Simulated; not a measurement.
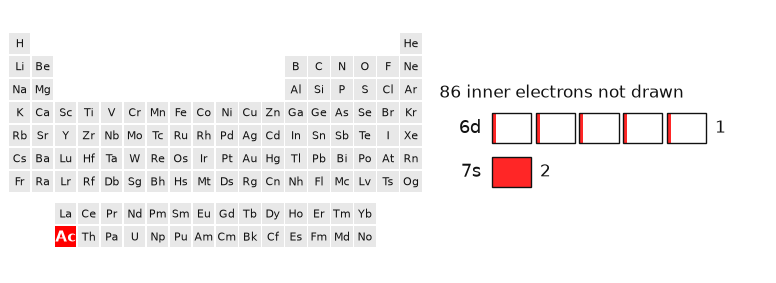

**Figure 1.** Left, the place of actinium in the periodic table; right, the outer shells as the input fills them: a box for each of the 2l + 1 orbitals, shaded by the share of the shell that is filled, with the electron count at the right.

Ac: atomic calculation

System: the neutral actinium atom in the configuration [Rn] 6d1 7s2.
Method: non-relativistic Kohn-Sham, PBE, spin-unpolarised, spherical densities, point nucleus (the in-house radial solver).

### The input
```
Z 89
configuration [Rn] 6d1 7s2
relativity non-relativistic
functional pbe,pbe
spin unpolarised
nucleus point
history 1
mixing 0.8
max_iterations 88
```

Energies in input and log are in hartree, lengths in bohr.

The run was one of a batch that the task file lists, launched with:
```bash
python <driver script> task.json out
```

### Output
```
1s      1   2.0000       -3445.24303521
2s      1   2.0000        -592.90548834
2p      1   6.0000        -572.88852879
3s      1   2.0000        -147.38304567
3p      1   6.0000        -137.67429610
3d      1  10.0000        -119.54268604
4s      1   2.0000         -36.20755390
4p      1   6.0000         -31.79073694
4d      1  10.0000         -23.57852742
4f      1  14.0000         -12.26765895
5s      1   2.0000          -7.72161249
5p      1   6.0000          -6.06923031
5d      1  10.0000          -3.22144522
6s      1   2.0000          -1.19144455
6p      1   6.0000          -0.74110275
6d      1   1.0000          -0.13397268
7s      1   2.0000          -0.12207922
Etot -23726.111264032927
Ekin 23721.14512277284
Encl -56297.772867783664
Eh 9262.885672508313
Exc -412.36919153041515
err 1.2669683802655821e-08
it 37
```

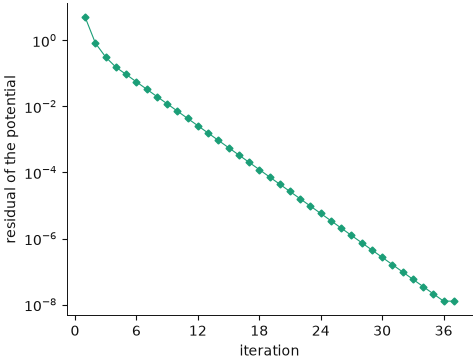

**Figure 2.** Convergence: residual of the potential against the iteration. The residual falls almost steadily, with no more than small rises or pauses. It goes from 4.9 to 1.3×10⁻⁸ in 37 steps.

### Outcome

| quantity | value |
| --- | --- |
| outcome | converged |
| total energy | −23726.1113 hartree |
| kinetic energy | 23721.1451 hartree |
| electron–nucleus energy | −56297.7729 hartree |
| Hartree energy | 9262.8857 hartree |
| exchange–correlation energy | −412.369192 hartree |
| radius at density 0.001 e/bohr³ | 5.71 bohr |
| SCF iterations | 37 |
| hardware | 1 thread of Intel Xeon, 163 GiB of memory available, shared host |

### What is odd here

A numerical setting was moved from its usual value: mixing history nhist = 1, mixing factor beta = 0.8. The program ran to the end, and its total energy equals that of the same run with the usual input (−23726.11126 hartree) within 10⁻⁵ hartree, so the oddity leaves no trace in it. Relativity is left out, which matters for an atom this heavy.

Run times: of two timed runs behind this, the shorter took 0.2 s of wall time and the longer 0.48 s, on one thread of Intel Xeon Platinum 8488C. The machines were shared with other jobs, which can slow a run.
